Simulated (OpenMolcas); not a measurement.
## Excited-state calculation, with input and output: SiH$_{2}$Cl$_{2}$ (part 1 of 3)

System: SiH$_{2}$Cl$_{2}$, multiplicity 3, SMILES Cl[SiH2]Cl.
Method: MC-PDFT (tBLYP)/ANO-RCC-VDZ, DKH2 (OpenMolcas 26.06).

The geometry is that of the parent species in another charge or spin state. The geometry comes from this level: PBE0-D4/def2-TZVP.

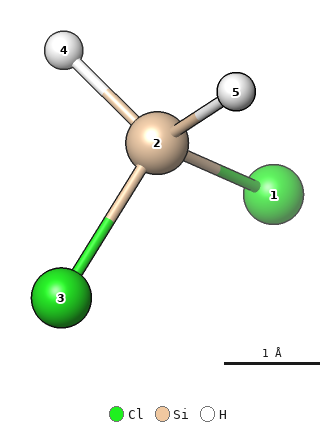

Fig. 1: The structure as given in the input (ball-and-stick view, seen at a tilt; atoms are numbered from 1 in the order of the input).

**The input**
```
* Cl2H2Si MC-PDFT

&GATEWAY
 Coord
 5
 angstrom
 Cl      -1.036100      -0.393400       1.609300
 Si       0.136800      -0.071700      -0.028900
 Cl      -0.799200       1.196800      -1.324000
 H        0.352000      -1.362200      -0.711200
 H        1.396500       0.556600       0.413400
 Basis = ANO-RCC-VDZ
 Group = NoSym
 RICD

&SEWARD
 GridInput
 Grid=UltraFine
 End of Grid

&RASSCF
 FileOrb = $CurrDir/step2.RasOrb
 Spin = 3
 Nactel = 6 0 0
 Inactive = 22
 Ras2 = 5
 CIRoot = 2 2 1
 OrbListing = NoCore

&MCPDFT
 KSDFT = T:BLYP
```

Launch command:
```bash
export MOLCAS_MEM=1860
pymolcas step10.input > step10.log
```

**What the program printed**
```
--- Start Module: gateway ---

                                              &GATEWAY

                       available to each process: 1.9 GB of memory, 1 thread

++    Symmetry information:
      ---------------------

                    Character Table for C1

                             E
                    a        1  x, y, xy, Rz, z, xz, Ry, yz, Rx, I
--

++    Basis set information:
      ----------------------

      Basis set label: CL.ANO-RCC...4S3P.

      Electronic valence basis set:
      ------------------
      Associated Effective Charge  17.000000 au
      Associated Actual Charge     17.000000 au
      Nuclear Model: Point charge

      Shell  nPrim  nBasis  Cartesian Spherical Contaminant
         s      17       4        X
         p      12       3        X

      Basis set label: SI.ANO-RCC...4S3P.

      Electronic valence basis set:
      ------------------
      Associated Effective Charge  14.000000 au
      Associated Actual Charge     14.000000 au
      Nuclear Model: Point charge

      Shell  nPrim  nBasis  Cartesian Spherical Contaminant
         s      17       4        X
         p      12       3        X

      Basis set label: CL.ANO-RCC...4S3P.

      Electronic valence basis set:
      ------------------
      Associated Effective Charge  17.000000 au
      Associated Actual Charge     17.000000 au
      Nuclear Model: Point charge

      Shell  nPrim  nBasis  Cartesian Spherical Contaminant
         s      17       4        X
         p      12       3        X

      Basis set label: H.ANO-RCC...2S.

      Electronic valence basis set:
      ------------------
      Associated Effective Charge   1.000000 au
      Associated Actual Charge      1.000000 au
      Nuclear Model: Point charge

      Shell  nPrim  nBasis  Cartesian Spherical Contaminant
         s       8       2        X
--

++    Molecular structure info:
      -------------------------

                    ************************************************
                    **** Cartesian Coordinates / bohr, angstrom ****
                    ************************************************

     Center  Label                x              y              z                     x              y              z
        1      CL1             -1.957945      -0.743418       3.041136             -1.036100      -0.393400       1.609300
        2      SI2              0.258515      -0.135493      -0.054613              0.136800      -0.071700      -0.028900
        3      CL3             -1.510269       2.261624      -2.501997             -0.799200       1.196800      -1.324000
        4      H4               0.665184      -2.574185      -1.343973              0.352000      -1.362200      -0.711200
        5      H5               2.639003       1.051822       0.781213              1.396500       0.556600       0.413400

                    ***************************************
                    *    InterNuclear Distances / bohr    *
                    ***************************************

               1 CL1           2 SI2           3 CL3           4 H4            5 H5
    1 CL1      0.000000
    2 SI2      3.855636        0.000000
    3 CL3      6.321157        3.855445        0.000000
    4 H4       5.427863        2.788377        5.427584        0.000000
    5 H5       5.427897        2.788377        5.427665        4.643307        0.000000

                    *******************************************
                    *    InterNuclear Distances / angstrom    *
                    *******************************************

               1 CL1           2 SI2           3 CL3           4 H4            5 H5
    1 CL1      0.000000
    2 SI2      2.040315        0.000000
    3 CL3      3.345012        2.040214        0.000000
    4 H4       2.872301        1.475546        2.872154        0.000000
    5 H5       2.872320        1.475545        2.872197        2.457132        0.000000

                    **************************************
                    *    Valence Bond Angles / degree    *
                    **************************************
                          Atom centers                 Phi
                      4 H4       2 SI2      5 H5       112.74
--

            Nuclear Potential Energy            191.96342094 au

--- Stop Module: gateway /rc=_RC_ALL_IS_WELL_ ---
--- Module gateway spent 1 second ---

--- Start Module: seward ---

                                              &SEWARD

                       available to each process: 1.9 GB of memory, 1 thread

               SEWARD will generate:
                  Multipole Moment integrals up to order  2
                  Kinetic Energy integrals
                  Nuclear Attraction integrals (point charge)
                  One-Electron Hamiltonian integrals
                  Velocity integrals
                  Relativistic Douglas-Kroll-Hess integrals:
                    - Parametrization         : EXP
                    - DKH order of Hamiltonian: 2
                    - DKH order of Properties : 0
                         - multipole moment operators
                         - electric potential operators
                         - contact operators
                  Orbital angular momentum around ( -1.1079   0.4780   0.1677 )
                  Velocity quadrupole around ( -1.1079   0.4780   0.1677 )
                  Atomic mean-field integrals
                  RI decomposed two-electron repulsion integrals stored Cholesky style
                   - acCD auxiliary basis
                   - CD Threshold:   1.00E-04

                   Integrals are discarded if absolute value <: 1.00E-14
                   Integral cutoff threshold is set to       <: 1.00E-16

            Nuclear Potential Energy            191.96342094 au

      Basis set specifications :
      Symmetry species         a
      Basis functions           43

--- Stop Module: seward /rc=_RC_ALL_IS_WELL_ ---
--- Module seward spent 1 second ---

--- Start Module: rasscf ---

                                              &RASSCF

                       available to each process: 1.9 GB of memory, 1 thread

      Header of the ONEINT file:
      --------------------------

      OrdInt status: non-squared

      Cartesian coordinates in angstrom:
      -----------------------------------------------------
      No.  Label        X            Y            Z
      -----------------------------------------------------
       1   CL1       -1.03610000  -0.39340000   1.60930000
       2   SI2        0.13680000  -0.07170000  -0.02890000
       3   CL3       -0.79920000   1.19680000  -1.32400000
       4   H4         0.35200000  -1.36220000  -0.71120000
       5   H5         1.39650000   0.55660000   0.41340000
      -----------------------------------------------------
      Nuclear repulsion energy =  191.96342094

++    Wave function specifications:
      -----------------------------

      Number of closed shell electrons          44
      Number of electrons in active shells       6
      Max number of holes in RAS1 space          0
      Max nr of electrons in RAS3 space          0
      Number of inactive orbitals               22
      Number of active orbitals                  5
      Number of secondary orbitals              16
      Spin quantum number                      1.0
      State symmetry                             1
--

++    Orbital specifications:
      -----------------------

      Symmetry species                           1
                                                 a
      Frozen orbitals                            0
      Inactive orbitals                         22
      Active orbitals                            5
      RAS1 orbitals                              0
      RAS2 orbitals                              5
      RAS3 orbitals                              0
      Secondary orbitals                        16
      Deleted orbitals                           0
      Number of basis functions                 43
--

++    CI expansion specifications:
      ----------------------------

      Number of CSFs                            45
      Number of determinants                    50
      Number of root(s) required                 2
      Root chosen for geometry opt.              2
      CI roots used                              1     2
      weights                                0.500 0.500
      highest root included in the CI            2
      max. size of the explicit Hamiltonian     45
--

++    Optimization specifications:
      ----------------------------

      RASSCF algorithm: LK RI/DF
      Maximum number of macro iterations       200
      Maximum number of SX iterations          100
      Threshold for RASSCF energy            1.000E-08
      Threshold for max MO rotation          1.000E-01
      Threshold for max BLB element          1.000E-04
      Level shift parameter                  5.000E-01
      Make Quasi-Newton update
--

      The MO-coefficients are taken from the file:
      step2.RasOrb
      Title: RASSCF average (pseudo-natural) orbitals

      Total molecular charge    0.00

      ************************************************************************************************************************
      *                                            Wave function control section                                             *
      ************************************************************************************************************************

                                         RASSCF iterations: Energy and convergence statistics
                                         ----------------------------------------------------

          iter iter root      energy       change     param      element    value   shift minimum  type update hh:mm:ss
 Nr of preliminary CI iterations:   1
      Total energies have been shifted. Add                -1000.00 au
        1   1  101    0  -212.22926885    0.00E+00  -7.32E-02   17  24 1 -3.25E-02*  0.54   0.00    SX    NO    0:00:00
        2   1   17    0  -212.24558114   -1.63E-02* -3.93E-02   16  24 1  1.92E-02*  0.52   0.00    SX    NO    0:00:00
        3   1   14    0  -212.24951592   -3.93E-03* -2.31E-02   16  24 1  1.07E-02*  0.51   0.00    SX    NO    0:00:00
        4   1   14    0  -212.25077019   -1.25E-03* -1.47E-02   16  24 1  6.33E-03*  0.51   0.00    SX    NO    0:00:00
        5   1   13    0  -212.25129328   -5.23E-04* -2.03E-02   16  24 1  3.95E-03*  0.51   2.50    LS   YES    0:00:00
        6   1   12    0  -212.25169461   -4.01E-04* -1.94E-02   21  24 1 -1.72E-03*  0.51   1.48    QN   YES    0:00:00
        7   1   12    0  -212.25190039   -2.06E-04* -2.93E-02   20  24 1 -1.56E-03*  0.51   1.89    QN   YES    0:00:00
        8   1   12    0  -212.25213680   -2.36E-04* -4.88E-02   19  24 1  2.13E-03*  0.51   2.11    QN   YES    0:00:00
        9   1   12    0  -212.25251231   -3.76E-04* -1.24E-01*  19  24 1  3.36E-03*  0.50   2.50    QN   YES    0:00:00
       10   1   12    0  -212.25354741   -1.04E-03* -2.08E-01*  19  24 1  6.22E-03*  0.50   2.23    QN   YES    0:00:00
       11   1   20    0  -212.25477162   -1.22E-03*  6.73E-02   21  27 1  1.17E-02*  0.49   0.98    QN   YES    0:00:00
       12   1   23    0  -212.25587887   -1.11E-03*  1.81E-01*  21  27 1  1.29E-02*  0.49   2.50    QN   YES    0:00:00
       13   1   14    0  -212.26041149   -4.53E-03*  1.11E-01*  21  27 1  1.23E-02*  0.49   1.68    QN   YES    0:00:00
       14   1   17    0  -212.26454121   -4.13E-03*  7.71E-02   16  23 1  8.22E-03*  0.50   1.68    QN   YES    0:00:00
       15   1   14    0  -212.26824470   -3.70E-03*  9.65E-02   16  24 1  8.30E-03*  0.50   2.12    QN   YES    0:00:00
       16   1   14    0  -212.27199683   -3.75E-03*  8.53E-02   16  24 1  6.50E-03*  0.50   1.50    QN   YES    0:00:00
       17   1   10    0  -212.27383266   -1.84E-03*  6.95E-02   21  27 1 -5.26E-03*  0.51   1.46    QN   YES    0:00:00
       18   1   13    0  -212.27468553   -8.53E-04*  4.00E-02   23  29 1  3.63E-03*  0.51   1.04    QN   YES    0:00:00
       19   1   13    0  -212.27519485   -5.09E-04* -1.81E-02   27  29 1  3.04E-03*  0.51   1.37    QN   YES    0:00:00
       20   1   12    0  -212.27544834   -2.53E-04* -1.44E-02   27  29 1  2.69E-03*  0.51   1.85    LS   YES    0:00:00
       21   1   11    0  -212.27551626   -6.79E-05*  6.36E-03   27  29 1  2.40E-03*  0.51   1.07    QN   YES    0:00:00
       22   1   10    0  -212.27559672   -8.05E-05*  9.11E-03   27  29 1  2.08E-03*  0.51   2.50    LS   YES    0:00:00
       23   1   12    0  -212.27564598   -4.93E-05*  7.37E-03   27  29 1  1.61E-03*  0.51   1.13    QN   YES    0:00:00
       24   1   11    0  -212.27570412   -5.81E-05*  1.07E-02   27  28 1  1.33E-03*  0.51   2.50    LS   YES    0:00:00
       25   1   11    0  -212.27575325   -4.91E-05* -1.03E-02   27  28 1  1.08E-03*  0.51   1.70    QN   YES    0:00:00
       26   1   10    0  -212.27579663   -4.34E-05* -9.09E-03   17  24 1  8.76E-04*  0.51   1.80    QN   YES    0:00:00
       27   1   10    0  -212.27582395   -2.73E-05* -3.69E-03   17  24 1  6.27E-04*  0.51   1.44    QN   YES    0:00:00
       28   1    9    0  -212.27583217   -8.22E-06* -1.29E-03   27  28 1  2.60E-04*  0.51   1.41    QN   YES    0:00:00
       29   1    9    0  -212.27583450   -2.32E-06*  6.65E-04   27  28 1  1.88E-04*  0.51   1.42    QN   YES    0:00:00
       30   1    8    0  -212.27583528   -7.88E-07*  6.10E-04   27  28 1  1.47E-04*  0.51   1.58    QN   YES    0:00:00
       31   1    8    0  -212.27583570   -4.13E-07*  7.13E-04   27  28 1  1.06E-04*  0.51   1.63    QN   YES    0:00:00
       32   1    7    0  -212.27583594   -2.40E-07*  6.19E-04   19  28 1 -6.65E-05   0.51   1.63    QN   YES    0:00:00
       33   1    6    0  -212.27583607   -1.31E-07*  3.40E-04   23  29 1 -5.13E-05   0.51   1.54    QN   YES    0:00:00
       34   1    6    0  -212.27583613   -5.68E-08* -1.33E-04   19  29 1 -2.61E-05   0.51   1.45    QN   YES    0:00:00
       35   1    6    0  -212.27583614   -1.90E-08* -1.09E-04   22  28 1  1.34E-05   0.51   1.40    QN   YES    0:00:00
       36   1    5    0  -212.27583615   -5.41E-09   5.69E-05   17  27 1 -8.40E-06   0.51   1.40    QN   YES    0:00:00
      Convergence after 36 iterations
       37   1    5    0  -212.27583615   -1.49E-09   5.69E-05   23  29 1  3.92E-06   0.51   1.40    QN   YES    0:00:00

      ************************************************************************************************************************
                                                      Wave function printout:
                       occupation of active orbitals, and spin coupling of open shells (u,d: Spin up or down)
      ************************************************************************************************************************

      Note: transformation to natural orbitals
      has been made, which may change the order of the CSFs.

      printout of CI-coefficients larger than  0.05 for root  1
      energy=   -1212.277989
      conf/sym  11111     Coeff  Weight
             2  22u0u  -0.94860 0.89985
             4  2u20u  -0.29465 0.08682
            33  02u2u  -0.09449 0.00893

      printout of CI-coefficients larger than  0.05 for root  2
      energy=   -1212.273684
      conf/sym  11111     Coeff  Weight
             2  22u0u  -0.29446 0.08671
             4  2u20u   0.94899 0.90059
            39  0u22u   0.09401 0.00884

      Natural orbitals and occupation numbers for root  1
      sym 1:   1.975585   1.999961   1.000809   0.024148   0.999497

      Natural orbitals and occupation numbers for root  2
      sym 1:   1.976007   1.000165   1.999955   0.023979   0.999894

      ************************************************************************************************************************
      *                                                    Final results                                                     *
      ************************************************************************************************************************

++    Final optimization conditions:
      ------------------------------
```

Timing: the OpenMolcas run behind this (5 atoms in its input) needed 9.9 s on one thread of Intel Xeon Platinum 8259CL (Skylake/Cascade Lake). The host was shared, so the time is rough.
